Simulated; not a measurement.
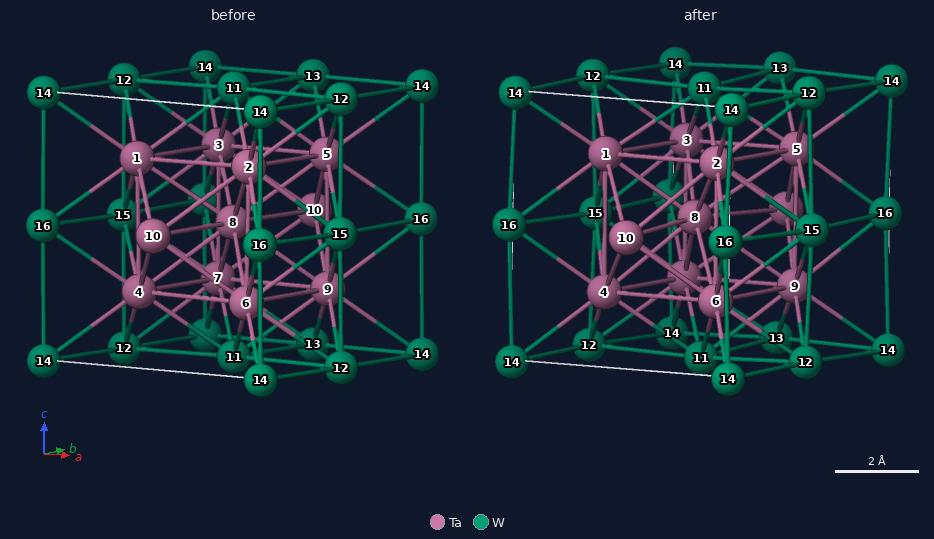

The structure of a crystal of Ta$_{5}$W$_{3}$ (a generated structure, set up in P1) (coarse preliminary run) before (left) and after (right) a relaxation, at one scale.

A ball-and-stick model of the cell of the calculation (origin shifted), seen from a free direction.

Case: elements placed on the bcc lattice with unlike neighbours.

Theory: DFT PBE, scalar-relativistic, plane waves, PAW. (plane-wave cutoff 420 eV; k-point mesh 2 × 2 × 2; occupations gaussian; smearing width 0.1 eV; mesh shifted by (0.5, 0.5, 0.5); no spin polarisation; cell and atoms relaxed; force threshold 0.04 eV/Å; at most 50 steps)

Q: Summarise the run.

A: Ta8 moves most relative to the cell: 0.16 Å along [−2 −3 1]. By element the largest moves are Ta 0.16 Å, W 0.11 Å. Cell: a 6.539 → 6.564 Å (+0.4 %), b 6.539 → 6.557 Å (+0.3 %), c 6.539 → 6.559 Å (+0.3 %), α 90.0° → 88.9°, β 90.0° → 89.0°, γ 90.0° → 91.0°. Volume +0.9 %. Some distances before and after: Ta8–Ta10 3.299 → 3.532 Å, Ta8–Ta10 (another image) 3.240 → 3.040 Å, Ta8–W15 3.237 → 3.430 Å, Ta5–Ta8 2.800 → 2.974 Å. Within 0.06 Å the space group is P1 at the start and C2/m at the end; at a tighter tolerance it can be lower. The energy falls by 27.1 meV per atom in 13 accepted moves (15 points after the start). Largest force component: 0.79 eV/Å at the start, 0.023 eV/Å at the end. Pressure: 2.08 GPa at the start and −0.01 GPa at the end. The line search rejected the trial step at point 1 of the run, counted from 0. The SCF was repeated once at an unchanged geometry on a basis and grid sized afresh for the cell, which shifted the energy by 0.1 meV per atom at most. The run took 75 s on 4 threads of Intel(R) Xeon(R) Platinum 8259CL CPU @ 2.50GHz (Skylake/Cascade Lake), on a shared host, peak memory 1 GiB.

Limits of the set-up: the k-point mesh may be coarse for a cell with partly filled bands.
